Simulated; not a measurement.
**The perfect Al wire of staggered 4-rings**

Aim: is the Al wire of staggered 4-rings a metal or a semiconductor?

Method: DFT PBE, plane waves, PAW; relaxation of a wire's period, in the first sound run; inputs show where later runs differ.

## 1. Starting point

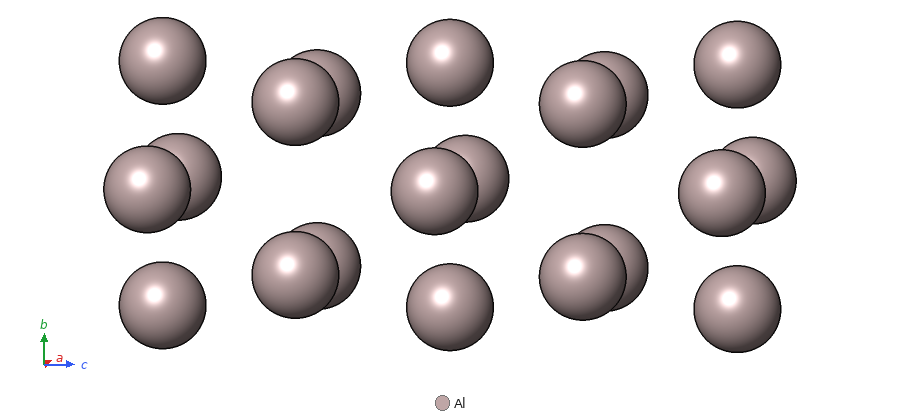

The cell as given, from the side, with the c axis across the page (aluminium light grey). 1×1×2 cells are drawn. Some periodic images of atoms are drawn too.

The cell holds 8 atoms: 8 Al. Cell: a = 10.759 Å, b = 10.759 Å, c = 4.685 Å, α = 90.0°, β = 90.0°, γ = 90.0°. Vacuum lies along a and b. The structure's axis is c.

## 2. The relaxed wire

Band widths follow the bond lengths, so the wire is relaxed first. The atoms and the third cell vector are free; the box across stays fixed as vacuum. A Fermi-Dirac smearing is set since the result may be a metal. The pressure printed is a third of the stress's trace over the whole box, vacuum included; only the stress along the axis is relaxed.

Input file input.yaml:

```yaml
crystal:
  lattice:
    - [10.759, 0.0, 0.0]
    - [0.0, 10.759, 0.0]
    - [0.0, 0.0, 4.6850066894]
  atoms:
    - { symbol: Al, position: [0.316014499, 0.500009295, 0.0] }
    - { symbol: Al, position: [0.500009295, 0.68400409, 0.0] }
    - { symbol: Al, position: [0.500009295, 0.316014499, 0.0] }
    - { symbol: Al, position: [0.68400409, 0.500009295, 0.0] }
    - { symbol: Al, position: [0.369905327, 0.630113262, 0.5] }
    - { symbol: Al, position: [0.369905327, 0.369905327, 0.5] }
    - { symbol: Al, position: [0.630113262, 0.630113262, 0.5] }
    - { symbol: Al, position: [0.630113262, 0.369905327, 0.5] }
kpoints:
  mp_grid: { grid: [1, 1, 18] }
scf:
  occupations: { method: fermi_dirac, width: 0.05 }
hamiltonian:
  xc: pbe
relax:
  cell: { fix: [a, b, alpha, beta, gamma] }
  max_steps: 60
```

Launch:

```bash
$ dft run input.yaml --threads 8 --pin off --max-ram 16384MiB --backend cpu --events-out ev --progress --plain --runs-dir out
```

Numbers of over 12 decimals in the logs are rounded to 6 here.

The log of the run:

```text
Engine: dft, aarch64-unknown-linux-gnu
Pseudopotentials: kind: paw
Pseudopotential: Al, paw, valence charge 3, recommended cutoff 420 eV (normal), Al.paw
Functional definition: PBE
  parameter kappa = 0.804
  parameter beta = 0.066725
  exchange = pbe_x(kappa = kappa, mu = beta*pi^2/3)
  correlation = pbe_c(beta = beta)
Crystal: 8 atoms, lattice volume = 542.318 Å³
Basis set: ecut = 420 eV, 10555 PW (Γ), exchange–correlation on 144×144×64 points (8 copies of the dense FFT grid, shifted against one another)
Bands: 20, of which v1, the nominal top of the filled ones, is band 12 counted from 1 (11 counted from 0)
Symmetry: 16 space group operations
Space group: P4/mmm (ITA 123), of the structure as read, at distance tolerance 8.2e-5 Å
k-points: 10 of 18
Non-local potential: Al, projectors of the file, l = 0: 2, l = 1: 2, l = 2: 1
PAW form: soft (Blöchl's): semilocal exchange-correlation on the pseudo side does not see the compensation charge
PAW one-centre angular grid: Al, 110 points (default); XC on 64 Gauss nodes
Initial density: superposition of atomic densities (neutral atoms: chi_scale 0, normalization atom), corrected by the library's trained network
Initial wavefunctions: pseudopotential atomic-orbital guess
Functional: x = pbe(κ = 0.804, μ = 0.219515), c = pbe(β = 0.066725)
SCF iter   1: F=—  HF=-4293.357354 eV  |F-HF|=—  |Δ(HF+E_count)|=         —  Δρ=1.90e-3  dr2=3.55e-2  ethr=1.77e-3  ⟨swp⟩=9.1  Hψ=1399  notcnv=0
preconditioner: auto → LDOS  [metal: Δε(μ)=0.105 eV  Ē_g=5.078 eV  σ=0.050 eV  W_gap=0.46  n_scr=38 (ndim 8)  ℏωp=7.8 eV  f_vac=0.439  D(μ)=4.92/eV (n_scr^D=12)  β→1.0]
SCF iter   2: F=—  HF=-4293.353804 eV  |F-HF|=—  |Δ(HF+E_count)|=   3.55e-3  Δρ=5.26e-4  dr2=6.15e-3  ethr=1.48e-4  ⟨swp⟩=3.2  Hψ=466  notcnv=0
SCF iter   3: F=—  HF=-4293.354155 eV  |F-HF|=—  |Δ(HF+E_count)|=   3.51e-4  Δρ=2.66e-4  dr2=8.67e-4  ethr=2.56e-5  ⟨swp⟩=2.0  Hψ=352  notcnv=0
SCF iter   4: F=—  HF=-4293.354235 eV  |F-HF|=—  |Δ(HF+E_count)|=   7.99e-5  Δρ=7.65e-5  dr2=6.58e-5  ethr=3.61e-6  ⟨swp⟩=2.4  Hψ=334  notcnv=0
SCF iter   5: F=—  HF=-4293.354126 eV  |F-HF|=—  |Δ(HF+E_count)|=   1.10e-4  Δρ=2.48e-5  dr2=7.25e-6  ethr=2.74e-7  ⟨swp⟩=2.7  Hψ=325  notcnv=0
SCF iter   6: F=—  HF=-4293.354125 eV  |F-HF|=—  |Δ(HF+E_count)|=   1.36e-7  Δρ=4.65e-6  dr2=2.35e-7  ethr=3.02e-8  ⟨swp⟩=2.6  Hψ=326  notcnv=0
SCF iter   7: F=-4293.354125 eV  HF=-4293.354125 eV  |F-HF|=7.73e-11  |Δ(HF+E_count)|=  4.24e-10  Δρ=6.15e-7  dr2=3.38e-9  ethr=4.17e-10  ⟨swp⟩=5.0  Hψ=697  notcnv=0
SCF 1 converged in 7 iterations: F = -4293.354125 eV  dr2 = 3.38e-9
  greatest PAW one-centre occupation: 0.488 electrons in one spin orbital (limit 2), on the Al atom at site 3 (counted from 0), in its partial waves of l = 0
relax step   1: F+E_penalty+E_count = -4293.35412538 eV  Δ(F+E_penalty+E_count) = +0.000e0 eV  max|allowed force component| = 5.844e-2 eV/Å  Δτ_max = 0.0000 Å  P = -0.791 GPa  Ω = 542.318 Å³  fix = [a, b, alpha, beta, gamma]  reactions: a -0.220, b -0.220 GPa  (7 SCF iters, dr2 threshold 1.00e-7 eV, accepted)
Crystal: 8 atoms, lattice volume = 518.342 Å³
Basis set: ecut = 420 eV, 10147 PW (Γ), exchange–correlation on 144×144×64 points (8 copies of the dense FFT grid, shifted against one another)
Initial density: handed on by an earlier stage of this run
Initial wavefunctions: those handed on with the density
iter 1 solved again at ethr=2.27e-4 eV; its pass at ethr=3.10e-3 eV (dr2=5.46e-2 eV) is discarded
SCF iter   1: F=—  HF=-4293.584385 eV  |F-HF|=—  |Δ(HF+E_count)|=         —  Δρ=2.10e-3  dr2=5.69e-2  ethr=2.27e-4  ⟨swp⟩=1.8  Hψ=1385  notcnv=0
preconditioner: auto → LDOS  [insulator: Δε(μ)=0.124 eV  Ē_g=5.242 eV  σ=0.050 eV  W_gap=0.50  n_scr=38 (ndim 8)  ℏωp=8.0 eV  f_vac=0.440  D(μ)=5.15/eV (n_scr^D=20)  ε∞_Penn≈3.3  β→1.0]
SCF iter   2: F=—  HF=-4293.562414 eV  |F-HF|=—  |Δ(HF+E_count)|=   2.20e-2  Δρ=6.54e-4  dr2=2.78e-3  ethr=2.27e-4  ⟨swp⟩=2.3  Hψ=377  notcnv=0
SCF iter   3: F=—  HF=-4293.564321 eV  |F-HF|=—  |Δ(HF+E_count)|=   1.91e-3  Δρ=1.78e-4  dr2=1.02e-3  ethr=1.16e-5  ⟨swp⟩=2.1  Hψ=375  notcnv=0
SCF iter   4: F=—  HF=-4293.564234 eV  |F-HF|=—  |Δ(HF+E_count)|=   8.68e-5  Δρ=6.48e-5  dr2=1.15e-4  ethr=4.24e-6  ⟨swp⟩=2.9  Hψ=321  notcnv=0
SCF iter   5: F=—  HF=-4293.564295 eV  |F-HF|=—  |Δ(HF+E_count)|=   6.11e-5  Δρ=1.53e-5  dr2=8.37e-6  ethr=4.79e-7  ⟨swp⟩=2.2  Hψ=274  notcnv=0
SCF iter   6: F=-4293.564294 eV  HF=-4293.564294 eV  |F-HF|=7.28e-8  |Δ(HF+E_count)|=   1.51e-6  Δρ=1.70e-6  dr2=1.12e-7  ethr=3.33e-9  ⟨swp⟩=4.0  Hψ=846  notcnv=0
SCF 2 converged in 6 iterations: F = -4293.564294 eV  dr2 = 1.12e-7
relax step   2: F+E_penalty+E_count = -4293.56429387 eV  Δ(F+E_penalty+E_count) = -2.102e-1 eV  max|allowed force component| = 9.563e-2 eV/Å  Δτ_max = 0.0187 Å  P = -0.027 GPa  Ω = 518.342 Å³  energy of the carried Pulay correction = +2.161e-3 eV  fix = [a, b, alpha, beta, gamma]  reactions: a +0.128, b +0.128 GPa  (6 SCF iters, dr2 threshold 8.00e-7 eV, accepted)
Crystal: 8 atoms, lattice volume = 503.371 Å³
Basis set: ecut = 420 eV, 9883 PW (Γ), exchange–correlation on 144×144×64 points (8 copies of the dense FFT grid, shifted against one another)
iter 1 solved again at ethr=3.63e-4 eV; its pass at ethr=3.10e-3 eV (dr2=8.72e-2 eV) is discarded
SCF iter   1: F=—  HF=-4293.589321 eV  |F-HF|=—  |Δ(HF+E_count)|=         —  Δρ=1.98e-3  dr2=8.35e-2  ethr=3.63e-4  ⟨swp⟩=1.4  Hψ=1461  notcnv=0
preconditioner: auto → LDOS  [metal: Δε(μ)=0.085 eV  Ē_g=5.195 eV  σ=0.050 eV  W_gap=0.38  n_scr=30 (ndim 8)  ℏωp=8.1 eV  f_vac=0.422  D(μ)=6.23/eV (n_scr^D=22)  β→1.0]
SCF iter   2: F=—  HF=-4293.569264 eV  |F-HF|=—  |Δ(HF+E_count)|=   2.01e-2  Δρ=1.18e-3  dr2=1.76e-2  ethr=3.48e-4  ⟨swp⟩=3.1  Hψ=411  notcnv=0
SCF iter   3: F=—  HF=-4293.570307 eV  |F-HF|=—  |Δ(HF+E_count)|=   1.04e-3  Δρ=2.26e-4  dr2=5.80e-4  ethr=7.34e-5  ⟨swp⟩=2.1  Hψ=360  notcnv=0
SCF iter   4: F=—  HF=-4293.570383 eV  |F-HF|=—  |Δ(HF+E_count)|=   7.66e-5  Δρ=4.21e-5  dr2=1.39e-5  ethr=2.42e-6  ⟨swp⟩=2.1  Hψ=344  notcnv=0
SCF iter   5: F=—  HF=-4293.570729 eV  |F-HF|=—  |Δ(HF+E_count)|=   3.45e-4  Δρ=7.96e-6  dr2=4.80e-7  ethr=2.38e-9  ⟨swp⟩=4.3  Hψ=953  notcnv=0
SCF iter   6: F=-4293.570729 eV  HF=-4293.570729 eV  |F-HF|=1.08e-8  |Δ(HF+E_count)|=   7.54e-7  Δρ=1.28e-6  dr2=1.26e-8  ethr=2.00e-9  ⟨swp⟩=3.0  Hψ=795  notcnv=0
SCF 3 converged in 6 iterations: F = -4293.570729 eV  dr2 = 1.26e-8
  greatest PAW one-centre occupation: 0.491 electrons in one spin orbital (limit 2), on the Al atom at site 3 (counted from 0), in its partial waves of l = 0
relax step   3: F+E_penalty+E_count = -4293.57072940 eV  Δ(F+E_penalty+E_count) = -6.436e-3 eV  max|allowed force component| = 8.843e-2 eV/Å  Δτ_max = 0.0818 Å  P = -0.113 GPa  Ω = 503.371 Å³  energy of the carried Pulay correction = +3.561e-3 eV  fix = [a, b, alpha, beta, gamma]  reactions: a -0.332, b -0.332 GPa  (6 SCF iters, dr2 threshold 5.72e-7 eV, accepted)
[...]
relax step   4: F+E_penalty+E_count = -4293.57617499 eV  Δ(F+E_penalty+E_count) = -5.446e-3 eV  max|allowed force component| = 5.915e-3 eV/Å  Δτ_max = 0.0379 Å  P = -0.093 GPa  Ω = 510.600 Å³  energy of the carried Pulay correction = +2.880e-3 eV  fix = [a, b, alpha, beta, gamma]  reactions: a -0.090, b -0.090 GPa  (5 SCF iters, dr2 threshold 4.89e-7 eV, accepted)
[...]
relax step   5: F+E_penalty+E_count = -4293.57783202 eV  Δ(F+E_penalty+E_count) = -1.657e-3 eV  max|allowed force component| = 1.846e-2 eV/Å  Δτ_max = 0.0045 Å  P = -0.081 GPa  Ω = 509.221 Å³  energy of the carried Pulay correction = +3.009e-3 eV  fix = [a, b, alpha, beta, gamma]  reactions: a -0.053, b -0.053 GPa  (5 SCF iters, dr2 threshold 2.51e-8 eV, accepted)
[...]
relax step   6: F+E_penalty+E_count = -4293.58106022 eV  Δ(F+E_penalty+E_count) = -3.228e-3 eV  max|allowed force component| = 5.747e-4 eV/Å  Δτ_max = 0.0128 Å  P = -0.051 GPa  Ω = 506.008 Å³  energy of the carried Pulay correction = +3.311e-3 eV  fix = [a, b, alpha, beta, gamma]  reactions: a -0.102, b -0.102 GPa  (5 SCF iters, dr2 threshold 4.81e-8 eV, accepted)
Basis set: ecut = 420 eV, 9955 PW (Γ), exchange–correlation on 144×144×60 points (8 copies of the dense FFT grid, shifted against one another)
Initial wavefunctions: pseudopotential atomic-orbital guess (no wavefunctions were taken with the density)
iter 1 solved again at ethr=8.92e-7 eV; its pass at ethr=3.10e-3 eV (dr2=2.14e-4 eV) is discarded
SCF iter   1: F=—  HF=-4293.579248 eV  |F-HF|=—  |Δ(HF+E_count)|=         —  Δρ=2.45e-5  dr2=2.99e-7  ethr=8.92e-7  ⟨swp⟩=3.7  Hψ=1958  notcnv=0
eigensolver tolerance schedule: the retry pair's looser diagonalisation over-reported the residual by 715.55 of it (diagonalisation noise at 0.26 of the residual, at the tolerance the schedule requests for it); recorded, not acted on — ethr = c·dr2/N_el stays at c = 1.0e-1
preconditioner: auto → LDOS  [insulator: Δε(μ)=0.257 eV  Ē_g=5.236 eV  σ=0.050 eV  W_gap=0.69  n_scr=30 (ndim 8)  ℏωp=8.1 eV  f_vac=0.433  D(μ)=7.01/eV (n_scr^D=30)  ε∞_Penn≈3.4  β→1.0]
SCF iter   2: F=—  HF=-4293.579258 eV  |F-HF|=—  |Δ(HF+E_count)|=   9.79e-6  Δρ=1.97e-6  dr2=3.28e-8  ethr=1.24e-9  ⟨swp⟩=3.1  Hψ=462  notcnv=0
SCF iter   3: F=—  HF=-4293.579258 eV  |F-HF|=—  |Δ(HF+E_count)|=   2.02e-8  Δρ=5.54e-7  dr2=3.07e-9  ethr=1.37e-10  ⟨swp⟩=2.3  Hψ=309  notcnv=0
SCF iter   4: F=—  HF=-4293.579258 eV  |F-HF|=—  |Δ(HF+E_count)|=  6.80e-10  Δρ=1.18e-7  dr2=1.92e-10  ethr=1.28e-11  ⟨swp⟩=2.1  Hψ=306  notcnv=0
SCF iter   5: F=-4293.579258 eV  HF=-4293.579258 eV  |F-HF|=1.00e-11  |Δ(HF+E_count)|=  5.91e-11  Δρ=4.15e-8  dr2=2.05e-11  ethr=1.00e-12  ⟨swp⟩=5.2  Hψ=720  notcnv=0
SCF 7 converged in 5 iterations: F = -4293.579258 eV  dr2 = 2.05e-11
  greatest PAW one-centre occupation: 0.490 electrons in one spin orbital (limit 2), on the Al atom at site 6 (counted from 0), in its partial waves of l = 0
relax step   7: F+E_penalty+E_count = -4293.57925778 eV  Δ(F+E_penalty+E_count) = +1.802e-3 eV  max|allowed force component| = 6.322e-4 eV/Å  Δτ_max = 0.0000 Å  P = -0.059 GPa  Ω = 506.008 Å³  fix = [a, b, alpha, beta, gamma]  reactions: a -0.107, b -0.107 GPa  stress off target by 3.62e-2 GPa on what of the cell is left free  SCF on the basis re-selected at this cell (its energy is not comparable with the rows above)  (5 SCF iters)
basis re-selected at this cell: Δ(F+E_penalty+E_count) = +1.802e-3 eV, ΔP = -0.008 GPa vs the last step (what re-selecting the basis moved, of the pressure what is left beyond the Pulay correction that the steps carried, after the strain that the cell walked since its last selection, with what the two solves' SCF thresholds leave and, on support functions, any second-order correction that the steps lacked; it is no measure of the basis error at this ecutwfc). The dense FFT grid was sized anew with the basis: this SCF ran on 72×72×30 points, the steps before it on 72×72×32, so part of this shift can come from that change (see relax.cell in the input reference). [rest of the remark cut]
SCF converged after 5 iterations
Free energy (F): -4293.579258 eV
Harris-Foulkes:  -4293.579258 eV  (|F-HF|=1.00e-11)
Internal energy: -4293.523093 eV  (E = F + TS)
E sigma→0 (E₀):  -4293.551175 eV
Entropy (-TS):   -0.056165 eV (-7.021 meV/atom)
Fermi energy:    -0.720120 eV
--- Per-component energies (eV) ---
  E_band       = -104.957424
  E_kinetic    = 162.494605
  E_local      = -1105.044100  (includes V_loc(G=0)·N_el)
  E_nonlocal   = 87.906925
  E_hartree    = 496.502291
  E_xc         = -304.807983
  E_vxc        = -213.748320  (∫ρ·V_xc dr)
  E_paw        = -3738.840471  (= ΣΔE_a)
  E_vpaw       = -29.570963  (= ΣTr[D̂ρ^β])
  E_aug_tail   = -0.000016  (compensation charges beyond the density's cutoff)
  E_ewald      = 108.265656
  E_smearing   = -0.056165  (= −TS)
  E_closure    = -0.000000  (closes the sum)
  Σ components = -4293.579258   (vs F -4293.579258, Δ=0.00e0)
--- Forces (eV/Å), atoms counted from 1 ---
  atom   1  Al     0.00063219     0.00000000     0.00000000
  atom   2  Al    -0.00000000    -0.00063219     0.00000000
  atom   3  Al    -0.00000000     0.00063219     0.00000000
  atom   4  Al    -0.00063219     0.00000000     0.00000000
  atom   5  Al    -0.00035637     0.00035637     0.00000000
  atom   6  Al    -0.00035637    -0.00035637     0.00000000
  atom   7  Al     0.00035637     0.00035637     0.00000000
  atom   8  Al     0.00035637    -0.00035637     0.00000000
  max |Σ_I F_I| component: 2.71e-19 eV/Å
--- Stress (GPa, compression-positive) ---
       -0.106882       0.000000      -0.000000
        0.000000      -0.106882       0.000000
       -0.000000       0.000000       0.036240
  P = ⅓ Tr σ = -0.0592 GPa (-0.592 kbar)
--- Relaxed structure (6 steps of the walk, 6 accepted, 1 SCFs on fresh bases) ---
  F+E_penalty+E_count = -4293.57925778 eV   max|allowed force component| = 6.322e-4 eV/Å   (the final SCF, on the basis selected at the relaxed cell)
  cell:  # Å, volume = 506.0085 Å³
    - [10.759, 0.0, 0.0]
    - [0.0, 10.759, 0.0]
    - [0.0, 0.0, 4.371334]
  atoms:
    - { symbol: Al, position: [0.310154, 0.500009294625, 0.0] }
    - { symbol: Al, position: [0.500009294625, 0.689864, 0.0] }
    - { symbol: Al, position: [0.500009294625, 0.310154, 0.0] }
    - { symbol: Al, position: [0.689864, 0.500009294625, 0.0] }
    - { symbol: Al, position: [0.364647, 0.635371, 0.500000] }
    - { symbol: Al, position: [0.364647, 0.364647, 0.500000] }
    - { symbol: Al, position: [0.635371, 0.635371, 0.500000] }
    - { symbol: Al, position: [0.635371, 0.364647, 0.500000] }
```

Elapsed: 8.5 s, on 8 threads of Arm Neoverse V1, shared host; peak memory 1 GiB.

The steps of the relaxation:

```csv
step,energy less that of the first step (eV),largest force component (eV/Å),pressure (GPa),volume (Å³)
1,0.0000,0.0584,-0.79,542.32
2,-0.2102,0.0956,-0.03,518.34
3,-0.2166,0.0884,-0.11,503.37
4,-0.2221,0.0059,-0.09,510.60
5,-0.2237,0.0185,-0.08,509.22
6,-0.2269,0.0006,-0.05,506.01
7*,-0.2251,0.0006,-0.06,506.01
```

Relaxation steps marked * repeat the geometry before them on a plane-wave basis chosen anew for their cell, so energy and pressure can jump there.

Forces are held to the 16 operations that the run works with; a distortion that breaks them can't arise in this run.

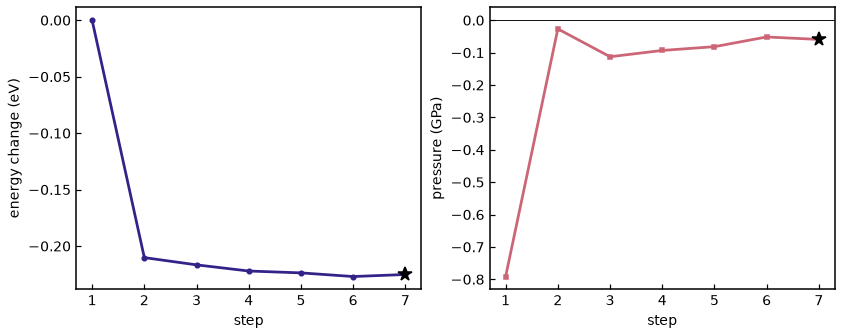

Energy and pressure along the relaxation. Stars mark steps on a basis chosen anew.

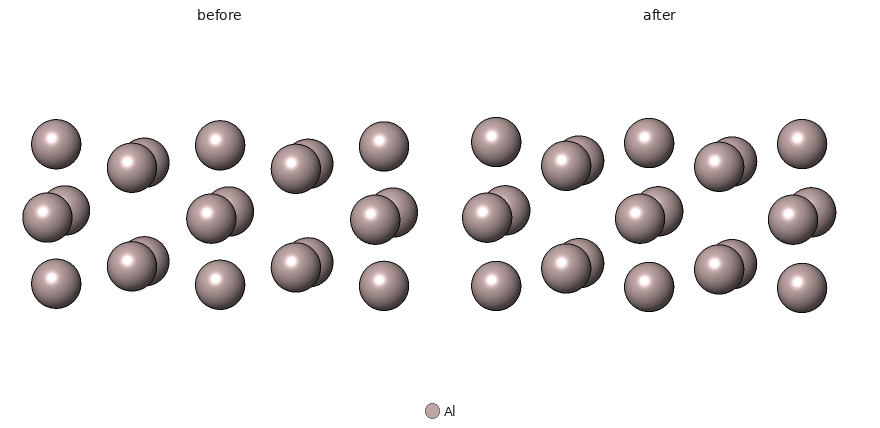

The structure before and after the relaxation, drawn at the same scale.

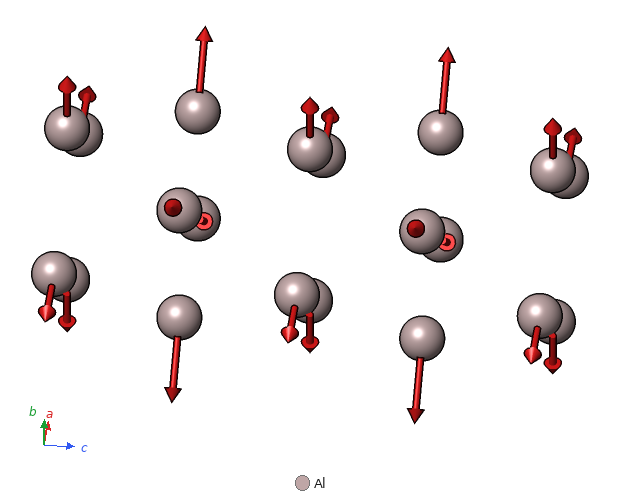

Displacements in the relaxation, exaggerated, measured against the changing cell; the longest in the cell stands for 0.08 Å. 1×1×2 cells are drawn. Some periodic images of atoms are drawn too.

```csv
cell as run,before,after,change
c (Å),4.685,4.371,-6.7 %
```

The atoms that moved most (Å, along periodic axes as changes of fractional coordinates times the final cell, across vacuum about the mean position):

```csv
atom,dx,dy,dz,length
Al7,0.057,0.057,0.000,0.080
Al5,-0.057,0.057,0.000,0.080
Al8,0.057,-0.057,0.000,0.080
Al6,-0.057,-0.057,0.000,0.080
Al4,0.063,0.000,0.000,0.063
Al2,0.000,0.063,0.000,0.063
Al1,-0.063,0.000,0.000,0.063
Al3,0.000,-0.063,0.000,0.063
```

This step gave:

| Item | Value |
| --- | --- |
| energy at zero smearing | -4293.5512 eV |
| cell length along the wire | 4.371 Å |

The cell's length comes to 4.371 Å with spin left out.

[end of part 1 of 3]

[Logs are printed without paths, hosts, clocks, repeated set-up lines and the standing remarks that a program may print on its own settings, such as how far it seeks lower states.]

[Hosts, paths, dates, database ids (printed as entryN), source tags and the programs' standing remarks are cut or masked in the printed files.]
